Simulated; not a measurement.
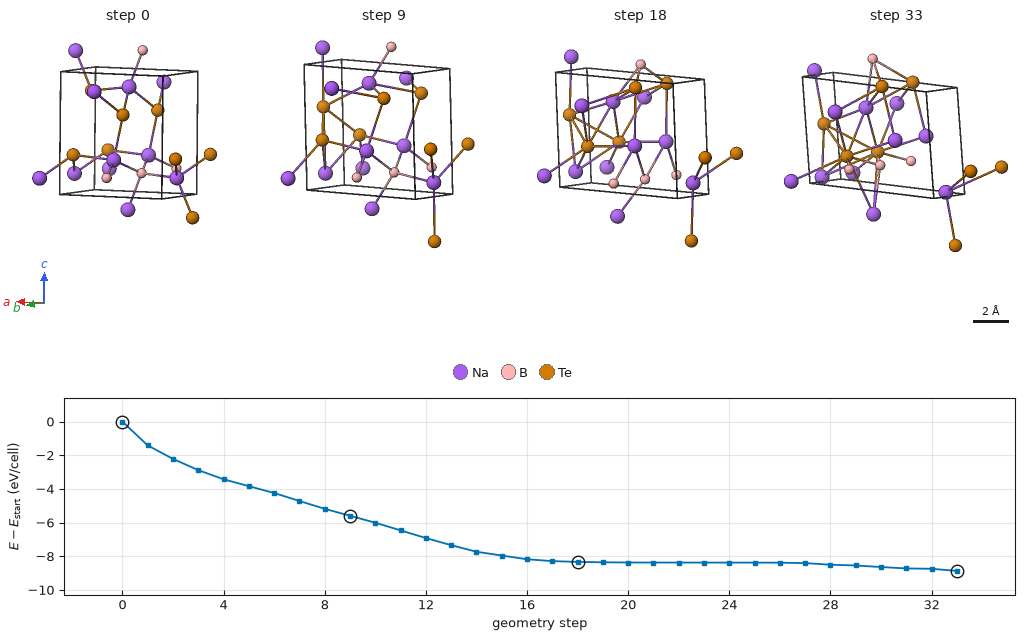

Frames of a relaxation of crystalline Na₃BTe₃ (built on the Zn3PBr3-6 type type), marked on the history of the run. The picture is a ball-and-stick view of the cell of the calculation, seen from a free direction.

Computed with an electronic-structure code, DFT, PBEsol, plane waves, PAW.

Input
```yaml
crystal:
  lattice:
    - [6.70486765, 0.0, 0.0]
    - [0.0, 4.07200506, 0.0]
    - [-0.07755934, 0.0, 7.04626645]
  atoms:
    - { symbol: Na, position: [0.47408863, 0.0, 0.29938736] }
    - { symbol: Na, position: [0.50049095, 0.5, 0.87470843] }
    - { symbol: Na, position: [0.02618432, 0.5, 0.15104887] }
    - { symbol: B, position: [0.37090249, 0.5, 0.17739717] }
    - { symbol: Te, position: [0.86933168, 0.0, 0.32860365] }
    - { symbol: Te, position: [0.86717339, 0.5, 0.83224823] }
    - { symbol: Te, position: [0.38782754, 0.0, 0.66995428] }
kpoints:
  mp_grid: { grid: [4, 6, 4] }
hamiltonian:
  xc: pbesol
scf:
  occupations: { method: fermi_dirac, width: 0.03 }
relax:
  f_tol: 0.01
  cell: {}
  max_steps: 120
output:
  write_density: true
  write_potential: true
  elf: true
  volumetric_format: npy
```

Run as
```bash
dft run input.yaml --threads 4 --pin off --max-ram 4608MiB --backend cpu --events-out ev --progress --plain --runs-dir out
```

**What happens along the run?**

The run was cut off at its time limit before the relaxation converged, so the last structure is only a point on the way. Te7 moves most relative to the cell: 1.99 Å roughly along +c. Largest moves by element: Te 1.99 Å, Na 1.86 Å, B 1.46 Å. Cell: a 6.705 → 8.138 Å (+21.4 %), b 4.072 → 3.605 Å (−11.5 %), c 7.047 → 6.111 Å (−13.3 %), β 90.6° → 81.4°. Volume −7.9 %. Near-neighbour distances that change, for instance: Na1–Te6 5.928 → 3.035 Å, Na3–B4 2.317 → 4.523 Å, Te5–Te7 5.624 → 3.447 Å, Na3–Te6 4.929 → 3.062 Å. New bonds form, among them: B4–Te5 (4.05 → 2.23 Å), Na1–Te6 (5.93 → 3.03 Å), Na1–Te7 (4.47 → 3.06 Å), Na2–Te5 (5.03 → 3.23 Å). Bonds break, among them: Na1–B4 (2.31 → 3.14 Å), Na3–B4 (2.32 → 4.52 Å). Bond angles that change, for instance: B4–Na2–Te7 113.7° → 56.3°, Na1–Te7–Na2 118.4° → 74.9°, Na3–Te5–Na3 102.2° → 62.0°. The space group stays Pm (No. 6). The energy falls by 8.867 eV per cell of the calculation in 33 geometry steps. The largest force component goes from 2.7 to 0.34 eV/Å. Pressure: 8.97 GPa at the start and 0.78 GPa at the end. Cost: 5.7 min on 4 threads of Arm Neoverse V2, on a shared host, peak memory 0.69 GiB. From step 0 to 9: Te6 moves most (1.63 Å), volume +15.8 %, energy −5.588 eV per cell of the calculation. From step 9 to 18: Te7 moves most (1.09 Å), volume −17.0 %, energy −2.744 eV per cell of the calculation. From step 18 to 33: B4 moves most (1.39 Å), volume −4.1 %, energy −0.536 eV per cell of the calculation.

```
step  E − E(0), meV/atom  largest force component, eV/Å  pressure, GPa  volume, Å³/atom
   0                0.00                         2.7132           8.97           27.483
   1             -201.56                         1.6395           4.17           29.445
   2             -316.24                         1.3553           2.06           30.293
   3             -411.52                         1.1610           0.95           30.677
   4             -488.89                         0.7903           0.64           30.841
   5             -547.63                         0.8295           0.38           31.170
   6             -605.55                         0.8650           0.64           31.340
   7             -673.29                         1.0100           0.38           31.676
   8             -739.84                         1.0549          -0.21           31.890
   9             -798.31                         1.0686          -0.79           31.820
  10             -857.74                         1.1249          -1.25           31.458
  11             -922.26                         1.1179          -1.57           30.996
  12             -987.83                         0.9120          -1.67           30.461
  14            -1103.84                         0.3626          -0.45           28.405
  15            -1136.01                         0.7996           0.66           27.317
  16            -1167.67                         0.2751           0.43           26.895
  17            -1183.23                         0.1352          -0.08           26.795
  18            -1190.25                         0.1114           0.06           26.404
  20            -1195.11                         0.0826          -0.14           26.259
  21            -1195.53                         0.0167          -0.12           26.210
  22            -1195.70                         0.0235           0.02           26.018
  23            -1195.78                         0.0157           0.01           26.013
  25            -1196.16                         0.0389           0.01           25.892
  26            -1196.70                         0.0556           0.02           25.795
  27            -1200.14                         0.1143           0.00           25.558
  28            -1213.91                         0.3351           0.01           25.231
  29            -1220.38                         0.6793           0.84           24.695
  31            -1245.58                         0.1546           0.30           25.163
  32            -1248.35                         0.5930           1.14           25.123
  33            -1266.75                         0.3412           0.78           25.320
```
